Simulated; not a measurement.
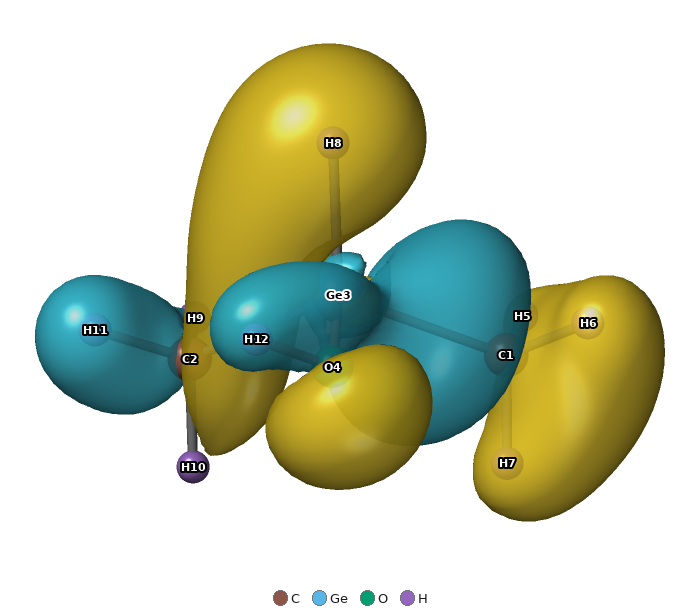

*C$_{2}$H$_{8}$GeO (SMILES [CH3][GeH]([CH3])[OH]). The HOMO−1 at ±0.08 Å⁻³ᐟ² (yellow and cyan are the two phases), seen from one side.*

Geometry: B3LYP-D3(BJ)/def2-SVP.

The calculation used an electronic-structure code, isolated molecule in a Gaussian basis; Kohn-Sham density functional theory, functional PBE0.

| atom | x (Å) | y (Å) | z (Å) |
| --- | --- | --- | --- |
| C | -1.6054 | 0.5593 | -0.4172 |
| C | 1.5979 | 0.4495 | -0.8653 |
| Ge | 0.0687 | -0.2832 | 0.1234 |
| O | 0.2161 | 0.1228 | 1.8712 |
| H | -1.8127 | 0.3627 | -1.4802 |
| H | -2.4408 | 0.1728 | 0.1847 |
| H | -1.5367 | 1.6471 | -0.2654 |
| H | 0.0166 | -1.8273 | -0.0353 |
| H | 1.4962 | 0.2299 | -1.9399 |
| H | 1.6399 | 1.5412 | -0.7317 |
| H | 2.5466 | 0.0161 | -0.5133 |
| H | 0.9797 | -0.2937 | 2.2905 |

> What is the character of this orbital?

By Hirshfeld shares it lies mainly on C1 (about 30 %), Ge3 (about 25 %), O4 (about 15 %), H8 (about 15 %) and C2 (about 5 %). Its energy is −8.54 eV.

Time and hardware: the run behind this (12 atoms in its input) needed 15 s of wall time on 2 threads of AMD EPYC 7R43 (Zen 3). Launch command: `dft run input.yaml --threads 2 --pin off --max-ram 4350MiB --events-out events.jsonl --progress --plain --runs-dir runs`. The host was shared, and the program was a development build.
